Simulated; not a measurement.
**1 ML Co on Ir(001), 1 substrate layers: parallel and opposed starts**

Aim: find out whether 1 ML Co on Ir(001), 1 substrate layers carries moments, and which collinear order costs least.

Program: an electronic-structure code. Level of theory: PBE; plane-wave spin-polarised DFT, collinear, PAW, relaxation of atoms; PAW set soft_1. Results are calculated unless marked as measured.

**1. Starting point**

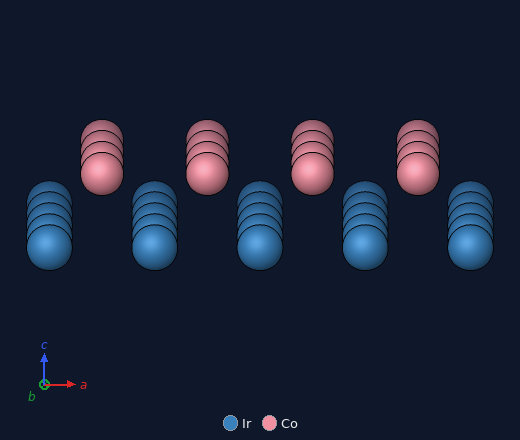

The cell as given, nearly edge on (iridium blue, cobalt pink). 4×4×1 cells are drawn. Some periodic images of atoms are drawn too.

The cell holds 2 atoms: 1 Ir and 1 Co. Its edges and angles: a = 2.709 Å, b = 2.709 Å, c = 15.765 Å, α = 90.0°, β = 90.0°, γ = 90.0°. pseudomorphic film on a typed substrate lattice, hard-sphere layer spacings, unrelaxed, 14 A of vacuum. Vacuum lies along c.

**2. A first, coarse relaxation**

The atoms that the input leaves free are moved downhill until their forces fall under the threshold; the cell stays fixed.

File input.yaml:

```yaml
crystal:
  lattice:
    - [2.709068, 0.0, 0.0]
    - [0.0, 2.709068, 0.0]
    - [0.0, 0.0, 15.764674]
  atoms:
    - { symbol: Ir, position: [0.0, 0.0, 0.444031] }
    - { symbol: Co, position: [0.5, 0.5, 0.555969], spin: 2.0 }
magnetization:
  spin_polarized: true
kpoints:
  mp_grid: { grid: [10, 10, 1] }
hamiltonian:
  xc: pbe
  pseudopotentials: { kind: paw, paw: { folder: soft_1 } }
scf:
  occupations: { method: fermi_dirac, width: 0.1 }
  lower_state_search: "off"
relax:
  adjacent_minimum: "off"
  f_tol: 0.05
  max_steps: 40
```

Launch:

```sh
$ dft run input.yaml --threads 4 --pin off --max-ram 8192MiB --backend cpu --events-out ev --progress --plain --runs-dir out
```

Numbers of over 12 decimals in the logs are rounded to 6 here.

Log:

```text
Engine: dft, aarch64-unknown-linux-gnu
Pseudopotentials: kind: paw
Pseudopotential: Ir, paw, valence charge 17, recommended cutoff 420 eV (normal), soft_1/Ir.paw
Pseudopotential: Co, paw, valence charge 17, recommended cutoff 420 eV (normal), soft_1/Co.paw
Functional definition: PBE
  parameter kappa = 0.804
  parameter beta = 0.066725
  exchange = pbe_x(kappa = kappa, mu = beta*pi^2/3)
  correlation = pbe_c(beta = beta)
Crystal: 2 atoms, lattice volume = 115.698 Å³
Basis set: ecut = 420 eV, 2289 PW (Γ), exchange–correlation on 40×40×216 points (8 copies of the dense FFT grid, shifted against one another)
Bands: 22, of which v1, the nominal top of the filled ones, is band 17 counted from 1 (16 counted from 0)
Symmetry: 8 space group operations
Space group: P4mm (ITA 99), of the structure as read, at distance tolerance 4.9e-5 Å
Magnetic group: BNS 99.163 (UNI 823), of the structure as read, at distance tolerance 4.9e-5 Å
k-points: 21 of 100
Non-local potential: Ir, projectors of the file, l = 0: 3, l = 1: 2, l = 2: 2, l = 3: 1
Non-local potential: Co, projectors of the file, l = 0: 3, l = 1: 2, l = 2: 3, l = 3: 1
PAW form: soft (Blöchl's): semilocal exchange-correlation on the pseudo side does not see the compensation charge
PAW one-centre angular grid: Ir, 590 points (default); XC on 64 Gauss nodes
PAW one-centre angular grid: Co, 590 points (default); XC on 64 Gauss nodes
Initial density: superposition of atomic densities (neutral atoms: chi_scale 0, normalization atom)
Starting moments: Σ|m| = 2 μB on 1 of 2 sites
Initial wavefunctions: pseudopotential atomic-orbital guess
Functional: x = pbe(κ = 0.804, μ = 0.219515), c = pbe(β = 0.066725)
SCF iter   1: F=—  HF=-17061.658323 eV  |F-HF|=—  |Δ(HF+E_count)|=         —  Δρ=9.34e-2 (↑2.73e-2 ↓9.34e-2)  dr2=2.44e1  dr2_m=1.27e0  M=1.209 μB ∫|m|=1.245 μB  β_m=0.30  ethr=3.10e-3  ⟨swp⟩=7.6  Hψ=5002  notcnv=0
preconditioner: auto → LDOS  [metal: Δε(μ)=0.059 eV  Ē_g=6.232 eV  σ=0.100 eV  W_gap=0.15  n_scr=10 (ndim 8)  ℏωp=14.6 eV  f_vac=0.642  D(μ)=4.20/eV (n_scr^D=32)]
spin=Collinear: LDOS preconditioning applied to the charge; magnetization (m = ρ↑ − ρ↓) channel mixes plain (no charge-response kernel on spin).
SCF iter   2: F=—  HF=-17061.069596 eV  |F-HF|=—  |Δ(HF+E_count)|=   5.89e-1  Δρ=7.88e-2 (↑2.89e-2 ↓7.88e-2)  dr2=2.14e1  dr2_m=7.20e-1  M=1.112 μB ∫|m|=1.167 μB  β_m=0.30  ethr=3.10e-3  ⟨swp⟩=3.0  Hψ=1785  notcnv=0  defer=2
SCF iter   3: F=—  HF=-17060.571917 eV  |F-HF|=—  |Δ(HF+E_count)|=   4.98e-1  Δρ=4.28e-2 (↑2.21e-2 ↓4.28e-2)  dr2=1.15e1  dr2_m=1.38e-1  M=1.252 μB ∫|m|=1.313 μB  β_m=0.30  ethr=3.10e-3  ⟨swp⟩=3.2  Hψ=1769  notcnv=0  defer=2
SCF iter   4: F=—  HF=-17060.405377 eV  |F-HF|=—  |Δ(HF+E_count)|=   1.67e-1  Δρ=2.24e-2 (↑2.24e-2 ↓1.51e-2)  dr2=2.24e0  dr2_m=3.76e-2  M=1.606 μB ∫|m|=1.655 μB  β_m=1.00  ethr=3.10e-3  ⟨swp⟩=2.9  Hψ=1692  notcnv=0  defer=2
SCF iter   5: F=—  HF=-17060.387893 eV  |F-HF|=—  |Δ(HF+E_count)|=   1.75e-2  Δρ=3.42e-2 (↑1.02e-2 ↓3.42e-2)  dr2=1.11e0  dr2_m=4.67e-1  M=2.116 μB ∫|m|=2.182 μB  β_m=1.00  ethr=3.10e-3  ⟨swp⟩=2.4  Hψ=1340  notcnv=0  defer=1
SCF iter   6: F=—  HF=-17060.360454 eV  |F-HF|=—  |Δ(HF+E_count)|=   2.74e-2  Δρ=3.38e-3 (↑2.47e-3 ↓3.38e-3)  dr2=1.95e-2  dr2_m=3.87e-3  M=2.173 μB ∫|m|=2.248 μB  β_m=0.30  ethr=3.10e-3  ⟨swp⟩=2.2  Hψ=1308  notcnv=0
SCF iter   7: F=—  HF=-17060.432184 eV  |F-HF|=—  |Δ(HF+E_count)|=   7.17e-2  Δρ=1.05e-2 (↑3.70e-3 ↓1.05e-2)  dr2=1.93e-1  dr2_m=3.26e-2  M=2.310 μB ∫|m|=2.390 μB  β_m=1.00  ethr=5.72e-5  ⟨swp⟩=2.1  Hψ=1558  notcnv=0
SCF iter   8: F=—  HF=-17060.495108 eV  |F-HF|=—  |Δ(HF+E_count)|=   6.29e-2  Δρ=2.16e-2 (↑4.57e-3 ↓2.16e-2)  dr2=1.30e0  dr2_m=1.02e-1  M=2.122 μB ∫|m|=2.215 μB  β_m=0.30  ethr=5.72e-5  ⟨swp⟩=3.1  Hψ=1972  notcnv=0
[...]
SCF iter  16: F=—  HF=-17060.546598 eV  |F-HF|=—  |Δ(HF+E_count)|=   2.39e-3  Δρ=1.97e-3 (↑6.24e-4 ↓1.97e-3)  dr2=9.19e-3  dr2_m=1.12e-3  M=2.532 μB ∫|m|=2.646 μB  β_m=1.00  ethr=1.84e-5  ⟨swp⟩=1.2  Hψ=981  notcnv=0
SCF iter  17: F=—  HF=-17060.547231 eV  |F-HF|=—  |Δ(HF+E_count)|=   6.33e-4  Δρ=1.22e-3 (↑3.08e-4 ↓1.22e-3)  dr2=2.24e-3  dr2_m=5.52e-4  M=2.520 μB ∫|m|=2.636 μB  β_m=0.30  ethr=1.84e-5  ⟨swp⟩=1.1  Hψ=961  notcnv=0
SCF iter  18: F=—  HF=-17060.548643 eV  |F-HF|=—  |Δ(HF+E_count)|=   1.41e-3  Δρ=5.52e-4 (↑2.67e-4 ↓5.52e-4)  dr2=8.21e-4  dr2_m=9.52e-5  M=2.537 μB ∫|m|=2.653 μB  β_m=1.00  ethr=6.59e-6  ⟨swp⟩=1.4  Hψ=1020  notcnv=0
SCF iter  19: F=—  HF=-17060.549298 eV  |F-HF|=—  |Δ(HF+E_count)|=   6.55e-4  Δρ=2.26e-4 (↑7.39e-5 ↓2.26e-4)  dr2=8.65e-5  dr2_m=1.87e-5  M=2.537 μB ∫|m|=2.655 μB  β_m=0.30  ethr=2.42e-6  ⟨swp⟩=1.8  Hψ=1122  notcnv=0
Mixer restart at iter 19: flushing history
spin-set hold released at iteration 19 (site moments' squared step at or under half its running peak, from the soft ceiling on): the magnetisation degrees of freedom join the quasi-Newton model from the next iteration; the mixer history was flushed
SCF iter  20: F=—  HF=-17060.549828 eV  |F-HF|=—  |Δ(HF+E_count)|=   5.30e-4  Δρ=2.48e-4 (↑1.71e-4 ↓2.48e-4)  dr2=2.53e-5  dr2_m=4.37e-5  M=2.543 μB ∫|m|=2.661 μB  β_m=0.65  ethr=1.84e-7  ⟨swp⟩=4.6  Hψ=3030  notcnv=0
SCF iter  21: F=—  HF=-17060.550398 eV  |F-HF|=—  |Δ(HF+E_count)|=   5.70e-4  Δρ=7.14e-4 (↑2.88e-4 ↓7.14e-4)  dr2=6.75e-4  dr2_m=2.30e-4  M=2.552 μB ∫|m|=2.672 μB  β_m=0.63  ethr=7.44e-8  ⟨swp⟩=4.5  Hψ=2933  notcnv=0
SCF iter  22: F=—  HF=-17060.550516 eV  |F-HF|=—  |Δ(HF+E_count)|=   1.18e-4  Δρ=2.23e-4 (↑1.94e-4 ↓2.23e-4)  dr2=1.67e-4  dr2_m=4.13e-6  M=2.557 μB ∫|m|=2.679 μB  β_m=0.79  ethr=7.44e-8  ⟨swp⟩=2.5  Hψ=1841  notcnv=0
SCF iter  23: F=—  HF=-17060.550575 eV  |F-HF|=—  |Δ(HF+E_count)|=   5.86e-5  Δρ=2.57e-4 (↑1.18e-4 ↓2.57e-4)  dr2=9.47e-5  dr2_m=1.11e-5  M=2.558 μB ∫|m|=2.680 μB  β_m=0.67  ethr=7.44e-8  ⟨swp⟩=2.7  Hψ=1839  notcnv=0
SCF iter  24: F=-17060.550572 eV  HF=-17060.550570 eV  |F-HF|=2.17e-6  |Δ(HF+E_count)|=   5.38e-6  Δρ=6.02e-5 (↑6.02e-5 ↓4.22e-5)  dr2=4.41e-6  dr2_m=1.62e-6  M=2.559 μB ∫|m|=2.681 μB  ethr=7.44e-8  ⟨swp⟩=4.9  Hψ=3113  notcnv=0
SCF 1 converged in 24 iterations: F = -17060.550572 eV  dr2 = 4.41e-6
[...]
relax step   1: F+E_penalty+E_count = -17060.55057177 eV  Δ(F+E_penalty+E_count) = +0.000e0 eV  max|allowed force component| = 1.148e0 eV/Å  Δτ_max = 0.0000 Å  (24 SCF iters, dr2 threshold 6.25e-5 eV, accepted)
[...]
relax step   2: F+E_penalty+E_count = -17060.67152725 eV  Δ(F+E_penalty+E_count) = -1.210e-1 eV  max|allowed force component| = 3.525e-1 eV/Å  Δτ_max = 0.0779 Å  (8 SCF iters, dr2 threshold 8.24e-5 eV, accepted)
[...]
relax step   4: F+E_penalty+E_count = -17060.68068901 eV  Δ(F+E_penalty+E_count) = -1.619e-4 eV  max|allowed force component| = 1.747e-3 eV/Å  Δτ_max = 0.0033 Å  (7 SCF iters, accepted)
SCF converged after 7 iterations
Magnetization: 2.5045 μB (18.2523 up, 15.7477 down)
Absolute magnetization: 2.6010 μB (∫|ρ↑−ρ↓|, with the PAW one-centre terms)
Spin contamination: 0.0652 ħ² per cell (⟨S²⟩ above its minimum at these occupations)
Per-site moments (μB) at R_I (Å): [(0.538530, 1.018778), (1.825839, 1.018778)]
Free energy (F): -17060.680689 eV
Harris-Foulkes:  -17060.680689 eV  (|F-HF|=2.91e-8)
Internal energy: -17060.578928 eV  (E = F + TS)
E sigma→0 (E₀):  -17060.629808 eV
Entropy (-TS):   -0.101761 eV (-50.881 meV/atom)
Fermi energy:    1.191815 eV
--- Per-component energies (eV) ---
  E_band       = -1027.410962
  E_kinetic    = 828.006700
  E_local      = -28618.351044  (includes V_loc(G=0)·N_el)
  E_nonlocal   = 628.609264
  E_hartree    = 13672.016181
  E_xc         = -318.612496
  E_vxc        = -370.032925  (∫ρ·V_xc dr)
  E_paw        = -10839.558297  (= ΣΔE_a)
  E_vpaw       = -839.664002  (= ΣTr[D̂ρ^β])
  E_aug_tail   = 0.000380  (compensation charges beyond the density's cutoff)
  E_ewald      = 7587.310385
  E_smearing   = -0.101761  (= −TS)
  E_closure    = -0.000000  (closes the sum)
  Σ components = -17060.680689   (vs F -17060.680689, Δ=0.00e0)
--- Forces (eV/Å), atoms counted from 1 ---
  atom   1  Ir    -0.00000000     0.00000000     0.00181481
  atom   2  Co     0.00000000     0.00000000    -0.00167944
  max |Σ_I F_I| component: 1.35e-4 eV/Å
--- Relaxed structure (4 steps of the walk, 4 accepted, 0 SCFs on fresh bases) ---
  F+E_penalty+E_count = -17060.68068901 eV   max|allowed force component| = 1.747e-3 eV/Å
  atoms:
    - { symbol: Ir, position: [0, 0.0, 0.450557] }
    - { symbol: Co, position: [0.5, 0.5, 0.549443] }
```

Elapsed: 10 s, on 4 threads of Arm Neoverse V2, shared host; peak memory 0.46 GiB.

Step by step:

```csv
step,energy less that of the first step (eV),largest force component (eV/Å)
1,0.0000,1.1484
2,-0.1210,0.3525
3,-0.1300,0.0505
4,-0.1301,0.0017
```

The run keeps the 8 symmetry operations that it works with, so distortions that break them were not tested.

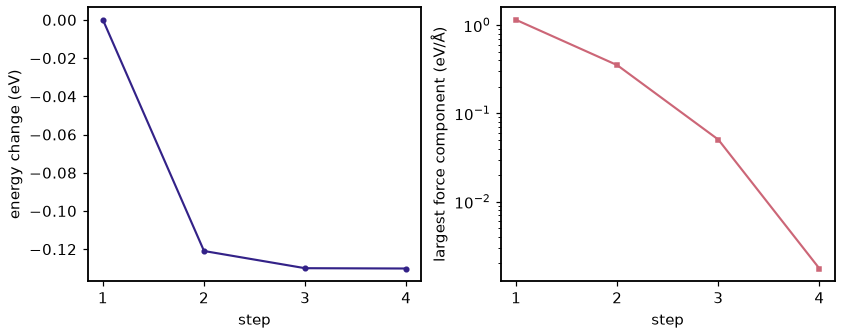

Energy and largest force along the relaxation.

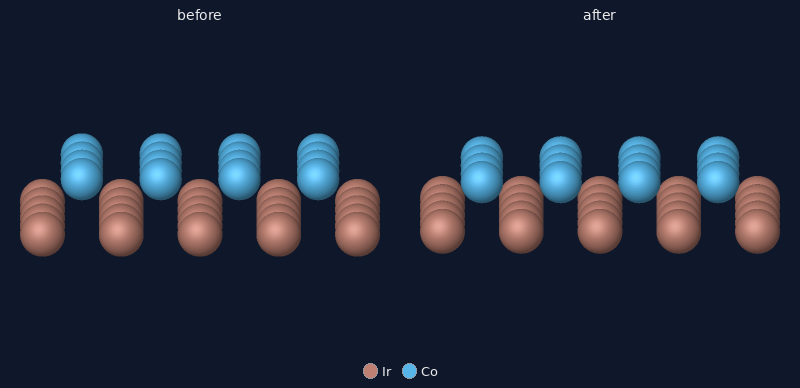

Before and after, at one scale.

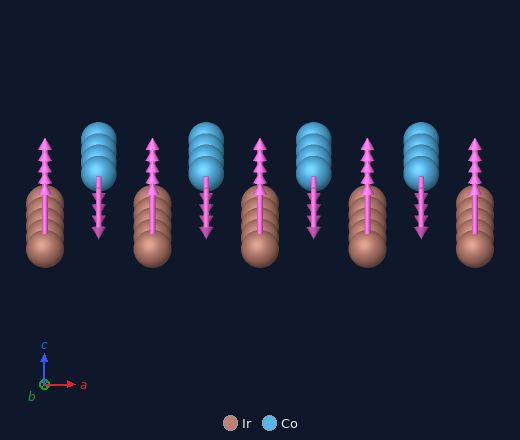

Displacements in the relaxation, exaggerated; the longest in the cell stands for 0.10 Å. 4×4×1 cells are drawn. Some periodic images of atoms are drawn too.

The atoms that moved most (Å):

```csv
atom,dx,dy,dz,length
Ir1,0.000,0.000,0.103,0.103
Co2,0.000,0.000,-0.103,0.103
```

The relaxed structure:

```xyz
2
Lattice="2.7091 0.0000 0.0000 0.0000 2.7091 0.0000 0.0000 0.0000 15.7647" Properties=species:S:1:pos:R:3
Ir    0.0000    0.0000    7.1029
Co    1.3545    1.3545    8.6618
```

The relaxation ends 65 meV an atom lower, with a largest force component of 0.0017 eV/Å.

**3. Relaxation**

Starting from the last geometry, the atoms are relaxed further.

input.yaml, the sections that differ from step 2:

```yaml
crystal:
  lattice:
    - [2.709068, 0.0, 0.0]
    - [0.0, 2.709068, 0.0]
    - [0.0, 0.0, 15.764674]
  atoms:
    - { symbol: Ir, position: [0.0, 0.0, 0.45055669] }
    - { symbol: Co, position: [0.5, 0.5, 0.54944331], spin: 2.0 }
kpoints:
  mp_grid: { grid: [14, 14, 1] }
relax:
  adjacent_minimum: "off"
  f_tol: 0.01
  max_steps: 60
# magnetization, hamiltonian, scf: as in step 2
```

Log:

```text
[...]
Crystal: 2 atoms, lattice volume = 115.698 Å³
Basis set: ecut = 420 eV, 2289 PW (Γ), exchange–correlation on 40×40×216 points (8 copies of the dense FFT grid, shifted against one another)
Bands: 22, of which v1, the nominal top of the filled ones, is band 17 counted from 1 (16 counted from 0)
Symmetry: 8 space group operations
[...]
k-points: 36 of 196
[...]
Starting moments: Σ|m| = 2 μB on 1 of 2 sites
[...]
SCF iter   1: F=—  HF=-17061.942707 eV  |F-HF|=—  |Δ(HF+E_count)|=         —  Δρ=8.96e-2 (↑2.29e-2 ↓8.96e-2)  dr2=2.09e1  dr2_m=1.33e0  M=1.215 μB ∫|m|=1.249 μB  β_m=0.30  ethr=3.10e-3  ⟨swp⟩=7.9  Hψ=8848  notcnv=0
[...]
SCF iter  12: F=—  HF=-17060.647472 eV  |F-HF|=—  |Δ(HF+E_count)|=   6.22e-3  Δρ=1.46e-3 (↑7.21e-4 ↓1.46e-3)  dr2=3.46e-3  dr2_m=8.85e-4  M=2.180 μB ∫|m|=2.268 μB  β_m=0.30  ethr=3.72e-5  ⟨swp⟩=1.3  Hψ=1650  notcnv=0
[...]
spin-set hold released at iteration 12 (site moments contracting): the magnetisation degrees of freedom join the quasi-Newton model from the next iteration; the mixer history was flushed
SCF iter  13: F=—  HF=-17060.654475 eV  |F-HF|=—  |Δ(HF+E_count)|=   7.00e-3  Δρ=2.72e-3 (↑1.22e-3 ↓2.72e-3)  dr2=9.09e-3  dr2_m=3.48e-3  M=2.211 μB ∫|m|=2.301 μB  β_m=0.65  ethr=1.02e-5  ⟨swp⟩=1.7  Hψ=2038  notcnv=0
[...]
SCF iter  21: F=-17060.665582 eV  HF=-17060.665582 eV  |F-HF|=9.09e-8  |Δ(HF+E_count)|=   9.36e-7  Δρ=1.22e-5 (↑9.30e-6 ↓1.22e-5)  dr2=2.20e-7  dr2_m=4.50e-8  M=2.375 μB ∫|m|=2.479 μB  ethr=7.35e-9  ⟨swp⟩=3.5  Hψ=6129  notcnv=0
SCF 1 converged in 21 iterations: F = -17060.665582 eV  dr2 = 2.20e-7
[...]
relax step   1: F+E_penalty+E_count = -17060.66558218 eV  Δ(F+E_penalty+E_count) = +0.000e0 eV  max|allowed force component| = 2.688e-2 eV/Å  Δτ_max = 0.0000 Å  (21 SCF iters, dr2 threshold 2.50e-6 eV, accepted)
[...]
relax step   2: F+E_penalty+E_count = -17060.66562276 eV  Δ(F+E_penalty+E_count) = -4.058e-5 eV  max|allowed force component| = 1.032e-2 eV/Å  Δτ_max = 0.0011 Å  (7 SCF iters, accepted)
[...]
relax step   3: F+E_penalty+E_count = -17060.66562974 eV  Δ(F+E_penalty+E_count) = -6.977e-6 eV  max|allowed force component| = 3.167e-5 eV/Å  Δτ_max = 0.0007 Å  (7 SCF iters, accepted)
SCF converged after 7 iterations
Magnetization: 2.3730 μB (18.1865 up, 15.8135 down)
Absolute magnetization: 2.4769 μB (∫|ρ↑−ρ↓|, with the PAW one-centre terms)
[...]
Per-site moments (μB) at R_I (Å): [(0.496053, 1.017863), (1.762416, 1.017863)]
Free energy (F): -17060.665630 eV
[...]
Internal energy: -17060.550482 eV  (E = F + TS)
E sigma→0 (E₀):  -17060.608056 eV
Entropy (-TS):   -0.115148 eV (-57.574 meV/atom)
Fermi energy:    1.191612 eV
[...]
--- Forces (eV/Å), atoms counted from 1 ---
  atom   1  Ir     0.00000000     0.00000000    -0.00004126
  atom   2  Co     0.00000000     0.00000000     0.00002209
  max |Σ_I F_I| component: 1.92e-5 eV/Å
--- Relaxed structure (3 steps of the walk, 3 accepted, 0 SCFs on fresh bases) ---
  F+E_penalty+E_count = -17060.66562974 eV   max|allowed force component| = 3.167e-5 eV/Å
  atoms:
    - { symbol: Ir, position: [0, 0.0, 0.450668] }
    - { symbol: Co, position: [0.5, 0.5, 0.549332] }
```

The job ended after 12 s (4 threads; peak memory 0.53 GiB).

No atom moved by 0.005 Å in the relaxation.

**4. Order 1, typed as ferro +**

A self-consistent run from these starting moments shows which magnetic state they lead to.

All moments start parallel, the simplest order.

input.yaml, the sections that differ from step 3:

```yaml
crystal:
  lattice:
    - [2.709068, 0.0, 0.0]
    - [0.0, 2.709068, 0.0]
    - [0.0, 0.0, 15.764674]
  atoms:
    - { symbol: Ir, position: [0.0, 0.0, 0.4506683] }
    - { symbol: Co, position: [0.5, 0.5, 0.5493317], spin: 2.0 }
checkpoint:
  write: ground.run
  compress: false
  write_wavefunctions: false
  write_every: 100000
# magnetization, kpoints, hamiltonian, scf: as in step 3
# relax: removed
```

Log:

```text
[...]
Crystal: 2 atoms, lattice volume = 115.698 Å³
Basis set: ecut = 420 eV, 2289 PW (Γ)
Bands: 22, of which v1, the nominal top of the filled ones, is band 17 counted from 1 (16 counted from 0)
Symmetry: 8 space group operations
[...]
k-points: 36 of 196
[...]
Starting moments: Σ|m| = 2 μB on 1 of 2 sites
[...]
SCF iter   1: F=—  HF=-17061.944952 eV  |F-HF|=—  |Δ(HF+E_count)|=         —  Δρ=8.95e-2 (↑2.28e-2 ↓8.95e-2)  dr2=2.08e1  dr2_m=1.33e0  M=1.215 μB ∫|m|=1.249 μB  β_m=0.30  ethr=3.10e-3  ⟨swp⟩=7.9  Hψ=8850  notcnv=0
[...]
SCF iter  22: F=-17060.665624 eV  HF=-17060.665624 eV  |F-HF|=4.50e-8  |Δ(HF+E_count)|=   1.99e-8  Δρ=3.52e-6 (↑3.52e-6 ↓1.75e-6)  dr2=1.48e-8  dr2_m=4.38e-9  M=2.373 μB ∫|m|=2.476 μB  ethr=2.94e-10  ⟨swp⟩=2.0  Hψ=4921  notcnv=0
SCF 1 converged in 22 iterations: F = -17060.665624 eV  dr2 = 1.48e-8
[...]
SCF converged after 22 iterations
Magnetization: 2.3728 μB (18.1864 up, 15.8136 down)
Absolute magnetization: 2.4768 μB (∫|ρ↑−ρ↓|, with the PAW one-centre terms)
[...]
Per-site moments (μB) at R_I (Å): [(0.496017, 1.017863), (1.762360, 1.017863)]
Free energy (F): -17060.665624 eV
[...]
Internal energy: -17060.550471 eV  (E = F + TS)
E sigma→0 (E₀):  -17060.608048 eV
Entropy (-TS):   -0.115153 eV (-57.577 meV/atom)
Fermi energy:    1.191433 eV
[...]
```

Wall time 7 s (4 threads); peak memory 0.5 GiB; 27 s of CPU time.

Site moment by atom:

```csv
atom,site moment (μB)
Ir1,0.50
Co2,1.76
```

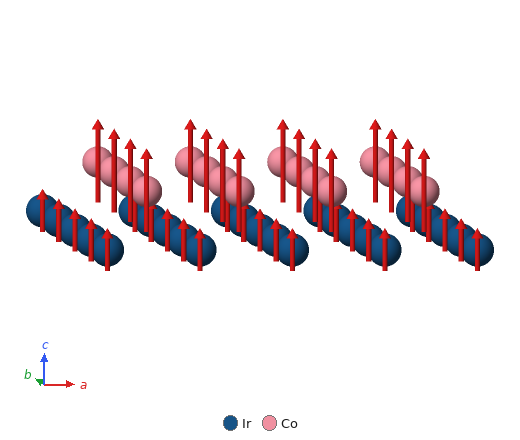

Site moment as arrows, the longest 1.76 μB. Up and down stand for the sign. Arrows give size and sign along the axis of quantisation, drawn up and down the page. Each arrow also spans its atom, so small moments look longer than they are. 4×4×1 cells are drawn. Some periodic images of atoms are drawn too.

The run ends ferromagnetic, with moments up to 1.76 μB.

(Continued in part 2 of 2.)

[Logs and program files are shortened in this print: banners, set-up blocks, solver, clock and traceback lines can be left out without a mark of their own.]

[Logs are printed without paths, hosts, clocks, repeated set-up lines and the standing remarks that a program may print on its own settings, such as how far it seeks lower states.]

[Hosts, paths, dates, database ids (printed as entryN), source tags and the programs' standing remarks are cut or masked in the printed files.]

[Where a cell is said to come from a database of computed structures, the database is the Materials Project.]
